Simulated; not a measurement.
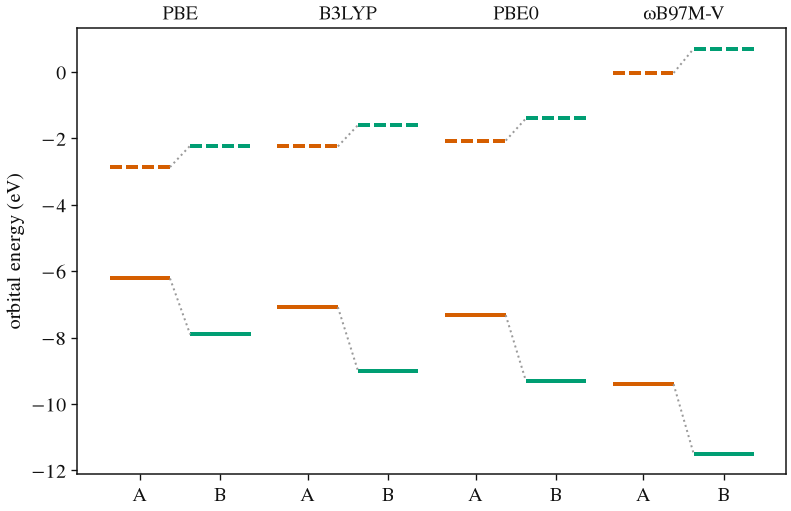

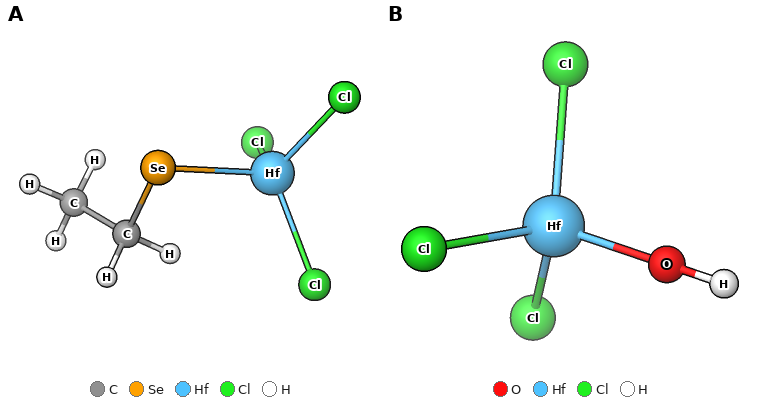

One change: A, C₂H₅Cl₃HfSe (SMILES CC[Se][Hf]([Cl])([Cl])[Cl]), becomes B, HfHOCl₃ (SMILES [OH][Hf]([Cl])([Cl])[Cl]). C₂H₅Se (bound through Se) on Hf is replaced by OH. HOMO (solid) and LUMO (dashed) computed in def2-TZVPP at PBE0-D4/def2-TZVP geometries, both minima by their frequencies, gas phase. Empty levels above zero depend strongly on the basis.

### What does the change do to HOMO and LUMO?

PBE: the HOMO falls by 1.68 eV, the LUMO rises by 0.64 eV, and the separation goes from 3.35 to 5.68 eV. B3LYP: the HOMO falls by 1.92 eV, the LUMO rises by 0.64 eV, and the separation goes from 4.84 to 7.40 eV. PBE0: the HOMO falls by 1.98 eV, the LUMO rises by 0.67 eV, and the separation goes from 5.26 to 7.90 eV. ωB97M-V: the HOMO falls by 2.10 eV, the LUMO rises by 0.73 eV, and the separation goes from 9.37 to 12.21 eV.

### Do the functionals agree on the effect?

They agree on the direction for both levels; the HOMO shift lies between −2.10 and −1.68 eV and the LUMO shift between 0.64 and 0.73 eV, while the separations themselves differ by up to 6.5 eV between functionals.

Caveats: core potentials past krypton; spin-orbit coupling is left out, and with Hf it can shift these values; one conformer of each flexible molecule.
